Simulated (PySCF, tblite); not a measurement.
# C4H10O: protonation, NMR shifts, part 2 of 3

tblite 0.8.0 and PySCF 2.14.0. Atoms count from 0. Earlier steps stand in the parts before.

### Step 9. Relaxing the molecule at PBE0-D3(BJ)/def2-SVP

This step treats C4H11O+, `CC[C@H](C)[OH2+]`.

What the job is given:

```
{"job": {"xc": "PBE0", "basis": "def2-SVP", "d3": "d3bj", "grid": 1, "kind": "geom"}, "charge": 1, "multiplicity": 1}
C      2.030833     0.025494     0.174553
C      0.677753    -0.619146    -0.109817
C     -0.483968     0.305415     0.201281
C     -1.847106    -0.301512    -0.030108
O     -0.321130     1.513117    -0.695427
H      2.824197    -0.687870    -0.025029
H      2.101525     0.321738     1.217317
H      2.204880     0.901509    -0.445475
H      0.621504    -0.945125    -1.151687
H      0.566851    -1.508761     0.510350
H     -0.390572     0.722103     1.207464
H     -1.988017    -1.135516     0.651724
H     -2.644654     0.411607     0.169198
H     -1.948318    -0.686240    -1.043152
H     -1.144904     2.044898    -0.692778
H     -0.116267     1.196807    -1.602888
```

Output:

```text
step   0  E = -233.54846759  max force = 0.026706
step   1  E = -233.55163786  max force = 0.003137
step   2  E = -233.55178850  max force = 0.001339
step   3  E = -233.55181689  max force = 0.000697
step   4  E = -233.55183103  max force = 0.000655
step   5  E = -233.55184290  max force = 0.000753
step   6  E = -233.55184949  max force = 0.000545
step   7  E = -233.55185342  max force = 0.000416
optimisation converged
```

Wall time 43 s (1 thread of Arm Neoverse V2, shared host); peak memory 0.56 GiB.

Along the way:

```
step  energy from step 0 (eV)  largest force component (eV/Å)
   0                   0.0000                          1.3733
   1                  -0.0863                          0.1613
   2                  -0.0904                          0.0689
   3                  -0.0911                          0.0358
   4                  -0.0915                          0.0337
   5                  -0.0918                          0.0387
   6                  -0.0920                          0.0280
   7                  -0.0921                          0.0214
```

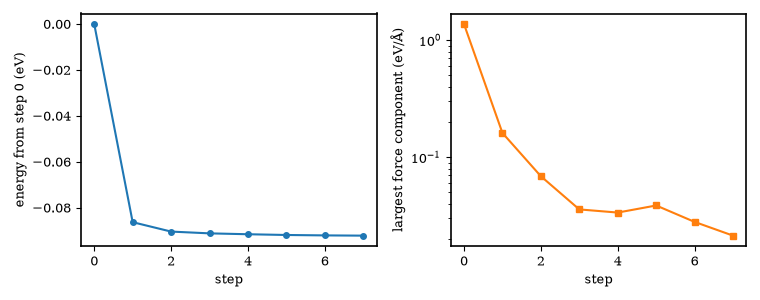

Energy and force, step by step.

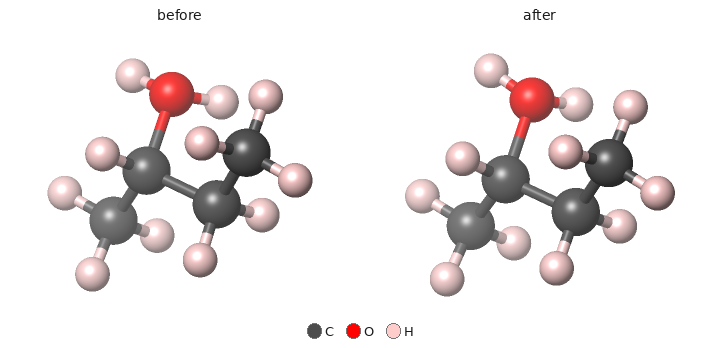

Before and after, at one scale.

Close pairs (by a distance rule), those that changed most:

```
  bond  before (Å)  after (Å)  change (Å)
 C2–O4       1.513      1.566      +0.053
C3–H11       1.086      1.101      +0.014
 C0–H6       1.086      1.100      +0.014
 C1–H9       1.090      1.104      +0.014
 C1–C2       1.517      1.504      -0.013
 C0–H5       1.085      1.098      +0.013
 C1–H8       1.093      1.106      +0.013
 C0–H7       1.087      1.100      +0.013
```

The final coordinates are the input of the step that follows.

```
                         at the end point                value
  point group (found at 0.08 Å tolerance)                   C1
rotational constants (GHz, main isotopes)  7.318, 3.371, 2.570
```

### Step 10. Harmonic vibrations (C4H11O+): PBE0-D3(BJ)/def2-SVP

What the job is given:

```
{"job": {"xc": "PBE0", "basis": "def2-SVP", "d3": "d3bj", "grid": 2, "kind": "hessian"}, "charge": 1, "multiplicity": 1}
C      2.050785    -0.051362     0.139306
C      0.669951    -0.636088    -0.110578
C     -0.485368     0.272289     0.209791
C     -1.865626    -0.268909    -0.013112
O     -0.299544     1.524480    -0.711521
H      2.822505    -0.805228    -0.066012
H      2.167847     0.266224     1.186307
H      2.261566     0.816235    -0.503148
H      0.562483    -1.012562    -1.144826
H      0.511107    -1.522812     0.527126
H     -0.364973     0.748819     1.193840
H     -2.028841    -1.086599     0.705602
H     -2.649404     0.479695     0.176622
H     -1.987654    -0.690133    -1.022689
H     -0.963281     2.226161    -0.574746
H     -0.261834     1.300176    -1.661123
```

Output:

```text
coarse grid: 12256 points
cycle   1  E = -233.4667087009  dE =  5.477e-01  |g| = 4.401e-01  |ddm| = 3.618e+00
cycle   2  E = -233.4709889136  dE = -4.280e-03  |g| = 4.384e-01  |ddm| = 9.044e-01
cycle   3  E = -233.5122739182  dE = -4.129e-02  |g| = 6.422e-02  |ddm| = 3.715e-01
cycle   4  E = -233.5129998526  dE = -7.259e-04  |g| = 2.536e-02  |ddm| = 6.767e-02
cycle   5  E = -233.5131354641  dE = -1.356e-04  |g| = 4.884e-03  |ddm| = 2.253e-02
cycle   6  E = -233.5131401572  dE = -4.693e-06  |g| = 1.050e-03  |ddm| = 4.619e-03
final grid: 115136 points
cycle   7  E = -233.5519006376  dE = -3.417e-05  |g| = 8.575e-03  |ddm| = 2.909e-02
cycle   8  E = -233.5518925916  dE =  8.046e-06  |g| = 1.071e-02  |ddm| = 1.577e-02
cycle   9  E = -233.5519185103  dE = -2.592e-05  |g| = 9.371e-04  |ddm| = 8.312e-03
cycle  10  E = -233.5519186851  dE = -1.748e-07  |g| = 1.549e-04  |ddm| = 7.587e-04
cycle  11  E = -233.5519186898  dE = -4.661e-09  |g| = 2.958e-05  |ddm| = 1.543e-04
cycle  12  E = -233.5519186900  dE = -1.726e-10  |g| = 1.414e-05  |ddm| = 4.560e-05
cycle  13  E = -233.5519186900  dE = -4.968e-11  |g| = 7.538e-07  |ddm| = 1.304e-05
converged SCF energy = -233.5519186900

mode    cm-1
  1     114.5
  2     183.9
  3     223.8
  4     238.9
  5     257.0
  6     357.7
  7     420.0
  8     471.9
  9     607.6
 10     682.7
 11     776.0
 12     850.3
 13     926.6
 14     968.3
 15     991.8
 16    1058.0
 17    1113.1
 18    1165.0
 19    1208.8
 20    1291.3
 21    1311.5
 22    1350.4
 23    1396.8
 24    1410.7
 25    1426.1
 26    1438.1
 27    1462.1
 28    1464.2
 29    1473.9
 30    1479.3
 31    1629.4
 32    3052.2
 33    3065.4
 34    3073.5
 35    3109.6
 36    3143.9
 37    3167.1
 38    3168.6
 39    3173.9
 40    3184.5
 41    3690.9
 42    3786.2
ZPE 390.972  H(298)-E 412.475  G(298)-E 312.256 kJ/mol  S 336.14 J/(mol K)
```

Run time: 6.5 min. Hardware: 1 thread of Arm Neoverse V2, shared host; peak memory 1.8 GiB.

Zero-point energy 390.97 kJ/mol (xTB gave 379.01).

### Step 11. Single point (C4H11O+): wB97X-D3(BJ)/def2-TZVP

Geometry: PBE0-D3(BJ)/def2-SVP.

The job, as its differences from that of step 10:

```diff
@@ -1,2 +1,2 @@
-{"job": {"xc": "PBE0", "basis": "def2-SVP", "d3": "d3bj", "grid": 2, "kind": "hessian"}, "charge": 1, "multiplicity": 1}
+{"job": {"kind": "sp", "xc": "wB97X", "basis": "def2-TZVP", "d3": "d3bj", "grid": 2}, "charge": 1, "multiplicity": 1}
 C      2.050785    -0.051362     0.139306
```

Output:

```text
coarse grid: 12256 points
cycle   1  E = -234.1523625838  dE =  8.155e-01  |g| = 4.354e-01  |ddm| = 2.509e+00
cycle   2  E = -234.1873549477  dE = -3.499e-02  |g| = 2.774e-01  |ddm| = 6.476e-01
cycle   3  E = -234.2014630769  dE = -1.411e-02  |g| = 6.312e-02  |ddm| = 1.716e-01
cycle   4  E = -234.2022038902  dE = -7.408e-04  |g| = 2.192e-02  |ddm| = 6.283e-02
cycle   5  E = -234.2022870450  dE = -8.315e-05  |g| = 5.426e-03  |ddm| = 1.942e-02
cycle   6  E = -234.2022937709  dE = -6.726e-06  |g| = 1.007e-03  |ddm| = 7.550e-03
final grid: 115136 points
cycle   7  E = -234.1902938198  dE = -6.064e-05  |g| = 3.864e-03  |ddm| = 3.560e-02
cycle   8  E = -234.1902952502  dE = -1.430e-06  |g| = 3.096e-03  |ddm| = 4.637e-03
cycle   9  E = -234.1902969137  dE = -1.664e-06  |g| = 4.933e-04  |ddm| = 1.692e-03
cycle  10  E = -234.1902969554  dE = -4.164e-08  |g| = 2.049e-04  |ddm| = 5.763e-04
cycle  11  E = -234.1902969648  dE = -9.432e-09  |g| = 2.488e-05  |ddm| = 1.858e-04
converged SCF energy = -234.1902969648
```

It took 14 s on 1 thread of Arm Neoverse V2, shared host; peak memory 0.73 GiB.

### Step 12. Single point (C₄H₁₀O): wB97X-D3(BJ)/def2-TZVP in N,N-dimethylformamide

Geometry: PBE0-D3(BJ)/def2-SVP.

What the job is given:

```
{"job": {"kind": "sp", "xc": "wB97X", "basis": "def2-TZVP", "d3": "d3bj", "grid": 2, "solvent": "N,N-dimethylformamide"}, "charge": 0, "multiplicity": 1}
C      2.010951     0.018184     0.148518
C      0.651458    -0.623175    -0.072447
C     -0.511093     0.331429     0.149534
C     -1.859488    -0.352022    -0.012287
O     -0.363793     1.387655    -0.775382
H      2.827270    -0.690426    -0.056925
H      2.124003     0.365548     1.188335
H      2.135016     0.889364    -0.510081
H      0.577396    -1.006182    -1.105135
H      0.520674    -1.490873     0.595287
H     -0.435011     0.722276     1.187618
H     -1.986579    -1.171352     0.711582
H     -2.684505     0.361712     0.145802
H     -1.956568    -0.763553    -1.028932
H     -1.059440     2.030907    -0.608822
```

Output:

```text
final grid: 109760 points
cycle   1  E = -233.8785449671  dE = -7.203e-04  |g| = 1.903e-02  |ddm| = 1.513e-01
cycle   2  E = -233.8786048777  dE = -5.991e-05  |g| = 1.667e-02  |ddm| = 4.419e-02
cycle   3  E = -233.8786515962  dE = -4.672e-05  |g| = 2.840e-03  |ddm| = 1.188e-02
cycle   4  E = -233.8786552447  dE = -3.648e-06  |g| = 9.845e-04  |ddm| = 9.279e-03
cycle   5  E = -233.8786556941  dE = -4.494e-07  |g| = 2.909e-04  |ddm| = 3.474e-03
cycle   6  E = -233.8786557207  dE = -2.658e-08  |g| = 4.881e-05  |ddm| = 5.091e-04
cycle   7  E = -233.8786557222  dE = -1.568e-09  |g| = 1.243e-05  |ddm| = 2.483e-04
converged SCF energy = -233.8786557222
```

Wall time 13 s (1 thread of Arm Neoverse V2, shared host); peak memory 0.84 GiB.

### Step 13. Single point (C4H11O+): wB97X-D3(BJ)/def2-TZVP in N,N-dimethylformamide

Geometry: PBE0-D3(BJ)/def2-SVP.

What the job is given:

```
{"job": {"kind": "sp", "xc": "wB97X", "basis": "def2-TZVP", "d3": "d3bj", "grid": 2, "solvent": "N,N-dimethylformamide"}, "charge": 1, "multiplicity": 1}
C      2.050785    -0.051362     0.139306
C      0.669951    -0.636088    -0.110578
C     -0.485368     0.272289     0.209791
C     -1.865626    -0.268909    -0.013112
O     -0.299544     1.524480    -0.711521
H      2.822505    -0.805228    -0.066012
H      2.167847     0.266224     1.186307
H      2.261566     0.816235    -0.503148
H      0.562483    -1.012562    -1.144826
H      0.511107    -1.522812     0.527126
H     -0.364973     0.748819     1.193840
H     -2.028841    -1.086599     0.705602
H     -2.649404     0.479695     0.176622
H     -1.987654    -0.690133    -1.022689
H     -0.963281     2.226161    -0.574746
H     -0.261834     1.300176    -1.661123
```

Output:

```text
final grid: 115136 points
cycle   1  E = -234.2949880054  dE = -2.714e-03  |g| = 2.302e-02  |ddm| = 3.032e-01
cycle   2  E = -234.2952193334  dE = -2.313e-04  |g| = 1.058e-02  |ddm| = 7.992e-02
cycle   3  E = -234.2952553854  dE = -3.605e-05  |g| = 4.284e-03  |ddm| = 1.884e-02
cycle   4  E = -234.2952637644  dE = -8.379e-06  |g| = 8.933e-04  |ddm| = 1.336e-02
cycle   5  E = -234.2952640723  dE = -3.079e-07  |g| = 3.115e-04  |ddm| = 2.346e-03
cycle   6  E = -234.2952640919  dE = -1.962e-08  |g| = 9.731e-05  |ddm| = 4.279e-04
cycle   7  E = -234.2952640949  dE = -3.017e-09  |g| = 2.220e-05  |ddm| = 3.019e-04
converged SCF energy = -234.2952640949
```

Run time: 15 s. Hardware: 1 thread of Arm Neoverse V2, shared host; peak memory 0.87 GiB.

### Step 14. Single point (C₄H₁₀O): wB97X-D3(BJ)/def2-TZVP in methanol

Geometry: PBE0-D3(BJ)/def2-SVP.

What the job is given:

```
{"job": {"kind": "sp", "xc": "wB97X", "basis": "def2-TZVP", "d3": "d3bj", "grid": 2, "solvent": "methanol"}, "charge": 0, "multiplicity": 1}
C      2.010951     0.018184     0.148518
C      0.651458    -0.623175    -0.072447
C     -0.511093     0.331429     0.149534
C     -1.859488    -0.352022    -0.012287
O     -0.363793     1.387655    -0.775382
H      2.827270    -0.690426    -0.056925
H      2.124003     0.365548     1.188335
H      2.135016     0.889364    -0.510081
H      0.577396    -1.006182    -1.105135
H      0.520674    -1.490873     0.595287
H     -0.435011     0.722276     1.187618
H     -1.986579    -1.171352     0.711582
H     -2.684505     0.361712     0.145802
H     -1.956568    -0.763553    -1.028932
H     -1.059440     2.030907    -0.608822
```

Output:

```text
final grid: 109760 points
cycle   1  E = -233.8784971917  dE = -7.103e-04  |g| = 1.892e-02  |ddm| = 1.503e-01
cycle   2  E = -233.8785560116  dE = -5.882e-05  |g| = 1.658e-02  |ddm| = 4.378e-02
cycle   3  E = -233.8786022255  dE = -4.621e-05  |g| = 2.814e-03  |ddm| = 1.180e-02
cycle   4  E = -233.8786057930  dE = -3.567e-06  |g| = 9.759e-04  |ddm| = 9.154e-03
cycle   5  E = -233.8786062345  dE = -4.416e-07  |g| = 2.888e-04  |ddm| = 3.440e-03
cycle   6  E = -233.8786062607  dE = -2.618e-08  |g| = 4.840e-05  |ddm| = 5.040e-04
cycle   7  E = -233.8786062623  dE = -1.541e-09  |g| = 1.234e-05  |ddm| = 2.453e-04
converged SCF energy = -233.8786062623
```

Run time: 13 s. Hardware: 1 thread of Arm Neoverse V2, shared host; peak memory 0.84 GiB.

### Step 15. Single point (C4H11O+): wB97X-D3(BJ)/def2-TZVP in methanol

Geometry: PBE0-D3(BJ)/def2-SVP.

What the job is given:

```
{"job": {"kind": "sp", "xc": "wB97X", "basis": "def2-TZVP", "d3": "d3bj", "grid": 2, "solvent": "methanol"}, "charge": 1, "multiplicity": 1}
C      2.050785    -0.051362     0.139306
C      0.669951    -0.636088    -0.110578
C     -0.485368     0.272289     0.209791
C     -1.865626    -0.268909    -0.013112
O     -0.299544     1.524480    -0.711521
H      2.822505    -0.805228    -0.066012
H      2.167847     0.266224     1.186307
H      2.261566     0.816235    -0.503148
H      0.562483    -1.012562    -1.144826
H      0.511107    -1.522812     0.527126
H     -0.364973     0.748819     1.193840
H     -2.028841    -1.086599     0.705602
H     -2.649404     0.479695     0.176622
H     -1.987654    -0.690133    -1.022689
H     -0.963281     2.226161    -0.574746
H     -0.261834     1.300176    -1.661123
```

Output:

```text
final grid: 115136 points
cycle   1  E = -234.2945423114  dE = -2.683e-03  |g| = 2.289e-02  |ddm| = 3.016e-01
cycle   2  E = -234.2947702051  dE = -2.279e-04  |g| = 1.053e-02  |ddm| = 7.926e-02
cycle   3  E = -234.2948057763  dE = -3.557e-05  |g| = 4.250e-03  |ddm| = 1.866e-02
cycle   4  E = -234.2948140077  dE = -8.231e-06  |g| = 8.904e-04  |ddm| = 1.322e-02
cycle   5  E = -234.2948143123  dE = -3.045e-07  |g| = 3.119e-04  |ddm| = 2.330e-03
cycle   6  E = -234.2948143319  dE = -1.960e-08  |g| = 9.627e-05  |ddm| = 4.236e-04
cycle   7  E = -234.2948143348  dE = -2.971e-09  |g| = 2.204e-05  |ddm| = 2.999e-04
converged SCF energy = -234.2948143348
```

Run time: 15 s. Hardware: 1 thread of Arm Neoverse V2, shared host; peak memory 0.87 GiB.

### Step 16. Protonation: wB97X-D3(BJ)/def2-TZVP

This step combines the energies above: geometries from PBE0-D3(BJ)/def2-SVP, zero-point and thermal terms from PBE0-D3(BJ)/def2-SVP.

What the job is given:

```
{"job": {"kind": "pa", "geom": {"xc": "PBE0", "basis": "def2-SVP", "d3": "d3bj", "grid": 1}, "hess": 1, "level": {"xc": "wB97X", "basis": "def2-TZVP", "d3": "d3bj", "solvents": ["N,N-dimethylformamide", "methanol"]}}, "charge": 0, "multiplicity": 1}
C      2.010951     0.018184     0.148518
C      0.651458    -0.623175    -0.072447
C     -0.511093     0.331429     0.149534
C     -1.859488    -0.352022    -0.012287
O     -0.363793     1.387655    -0.775382
H      2.827270    -0.690426    -0.056925
H      2.124003     0.365548     1.188335
H      2.135016     0.889364    -0.510081
H      0.577396    -1.006182    -1.105135
H      0.520674    -1.490873     0.595287
H     -0.435011     0.722276     1.187618
H     -1.986579    -1.171352     0.711582
H     -2.684505     0.361712     0.145802
H     -1.956568    -0.763553    -1.028932
H     -1.059440     2.030907    -0.608822
```

Output (the driver's rows laid out field by field):

```text
protonation site by site, wB97X-D3(BJ)/def2-TZVP // PBE0-D3(BJ)/def2-SVP

row 1
  formula                 C4H11O
  charge                  1
  multiplicity            1
  smiles                  CC[C@H](C)[OH2+]
  kept                    yes
  pieces                  1
  point_group             C1
  atom                    4
  element                 O
  electronic              836.64
  enthalpy                810.16
  free_energy             780.49
  solution                N,N-dimethylformamide 1037.66, methanol 1036.6
  share_gas               1.0
  share_solution          N,N-dimethylformamide 1.0, methanol 1.0
```

It took 14 min on 1 thread of Arm Neoverse V2, shared host; peak memory 0.87 GiB.

Energy given off on adding a proton (kJ/mol, gas phase, 298 K for the thermal columns):

```
site           product  electronic  enthalpy  free energy
  O4  CC[C@H](C)[OH2+]       836.6     810.2        780.5
```

Free energies in a continuum (kJ/mol, same sign; the bare proton is left unsolvated, so these are no solution acidities or basicities): N,N-dimethylformamide: O4 1037.7; methanol: O4 1036.6.

### Step 17. NMR shifts: GIAO PBE0/pcSseg-1

The job, as its differences from that of step 16:

```diff
@@ -1,2 +1,2 @@
-{"job": {"kind": "pa", "geom": {"xc": "PBE0", "basis": "def2-SVP", "d3": "d3bj", "grid": 1}, "hess": 1, "level": {"xc": "wB97X", "basis": "def2-TZVP", "d3": "d3bj", "solvents": ["N,N-dimethylformamide", "methanol"]}}, "charge": 0, "multiplicity": 1}
+{"job": {"kind": "nmr", "xc": "PBE0", "basis": "pcSseg-1", "pop": false}, "charge": 0, "multiplicity": 1}
 C      2.010951     0.018184     0.148518
```

Level: GIAO PBE0/pcSseg-1 NMR shielding, non-relativistic, gas phase.

Output:

```text
coarse grid: 11632 points
cycle   1  E = -233.2358816161  dE =  3.367e-01  |g| = 6.627e-01  |ddm| = 3.108e+00
cycle   2  E = -233.1704071828  dE =  6.547e-02  |g| = 9.016e-01  |ddm| = 1.274e+00
cycle   3  E = -233.3238956133  dE = -1.535e-01  |g| = 7.699e-02  |ddm| = 8.131e-01
cycle   4  E = -233.3249366914  dE = -1.041e-03  |g| = 2.970e-02  |ddm| = 7.224e-02
cycle   5  E = -233.3251391008  dE = -2.024e-04  |g| = 3.945e-03  |ddm| = 2.498e-02
cycle   6  E = -233.3251420886  dE = -2.988e-06  |g| = 1.287e-03  |ddm| = 4.036e-03
final grid: 109760 points
cycle   7  E = -233.3656198438  dE = -3.076e-05  |g| = 1.037e-02  |ddm| = 2.458e-02
cycle   8  E = -233.3656036262  dE =  1.622e-05  |g| = 1.379e-02  |ddm| = 1.738e-02
cycle   9  E = -233.3656438512  dE = -4.023e-05  |g| = 1.022e-03  |ddm| = 9.857e-03
cycle  10  E = -233.3656440547  dE = -2.035e-07  |g| = 1.619e-04  |ddm| = 8.831e-04
cycle  11  E = -233.3656440596  dE = -4.875e-09  |g| = 4.164e-05  |ddm| = 1.660e-04
cycle  12  E = -233.3656440599  dE = -3.573e-10  |g| = 1.592e-05  |ddm| = 4.874e-05
converged SCF energy = -233.3656440599

GIAO shielding tensors (ppm)
atom      isotropic    diamagn.    paramagn.     s11        s22        s33       span
  0 C      171.257     245.360     -74.102    157.876    170.589    185.306     27.431
  1 C      150.621     247.874     -97.252    138.655    143.329    169.880     31.224
  2 C      114.487     243.645    -129.158     96.317    106.684    140.459     44.143
  3 C      156.538     247.611     -91.073    136.246    148.201    185.167     48.920
  4 O      268.508     389.244    -120.736    242.130    259.452    303.943     61.814
  5 H       30.304      27.886       2.418     25.741     27.666     37.506     11.765
  6 H       30.560      29.155       1.405     26.475     28.288     36.917     10.442
  7 H       29.619      28.983       0.636     24.629     29.359     34.870     10.242
  8 H       30.030      31.240      -1.209     25.917     29.984     34.190      8.273
  9 H       30.163      31.501      -1.338     24.984     30.359     35.147     10.162
 10 H       27.821      31.945      -4.124     25.510     26.287     31.667      6.158
 11 H       30.240      29.699       0.541     26.087     28.236     36.397     10.310
 12 H       30.183      29.491       0.692     26.522     27.821     36.205      9.683
 13 H       30.095      29.672       0.423     26.876     28.575     34.834      7.957
 14 H       31.227      32.673      -1.445     22.542     27.798     43.342     20.800
```

Wall time 11 s (1 thread of Arm Neoverse V2, shared host); peak memory 0.73 GiB.

Shifts follow as δ = σ(reference) − σ, with reference shieldings (ppm) from runs at the same level and on the same kind of geometry: $^{1}$H TMS 31.27, $^{13}$C TMS 184.4, $^{17}$O H2O 334.6. The references are single molecules in the gas phase, so shifts against H2O, NH3, PH3, H3PO4 or CFCl3 are not on the usual liquid scales and can be off by tens of ppm. Atoms listed in one row are averaged.

```
        atoms                        environment  σ (ppm)  δ (ppm)  δ scaled to CDCl3
           C2                 sp3 CH bonded to O    114.5     69.9               67.4
           C1                            sp3 CH2    150.6     33.8               32.3
           C3                      methyl carbon    156.5     27.9               26.6
           C0                      methyl carbon    171.3     13.2               12.3
          H10  hydrogen on an sp3 CH bonded to O    27.82     3.45               3.48
           H8             hydrogen on an sp3 CH2    30.03     1.24               1.39
   H5, H6, H7        hydrogen on a methyl carbon    30.16     1.11               1.26
           H9             hydrogen on an sp3 CH2    30.16     1.10               1.26
H11, H12, H13        hydrogen on a methyl carbon    30.17     1.09               1.25
          H14      hydrogen on an alcohol oxygen    31.23     0.04                  –
           O4                     alcohol oxygen    268.5     66.1                  –
```

The scaled column applies a straight-line fit of computed shieldings to shifts measured in CDCl3 (root-mean-square error 0.21 ppm for H, 2.0 ppm for C).

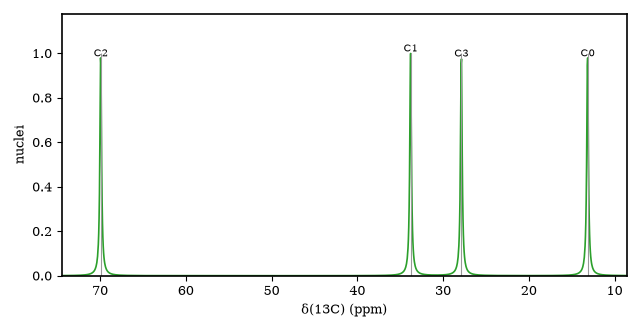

$^{13}$C lines at the computed shifts, without couplings. Lines are broadened to a width of 0.23 ppm (Lorentzian).

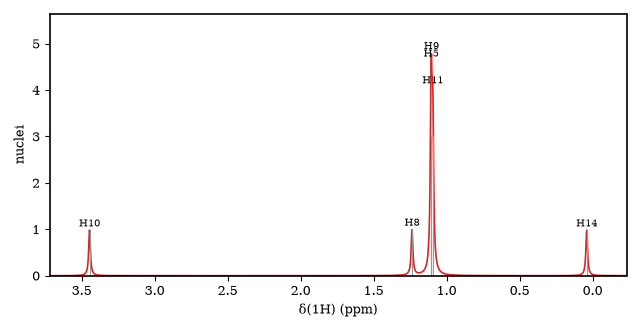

$^{1}$H lines at the computed shifts, without couplings. Lines are broadened to a width of 0.01 ppm (Lorentzian).

(Part 2 of 3 ends here.)
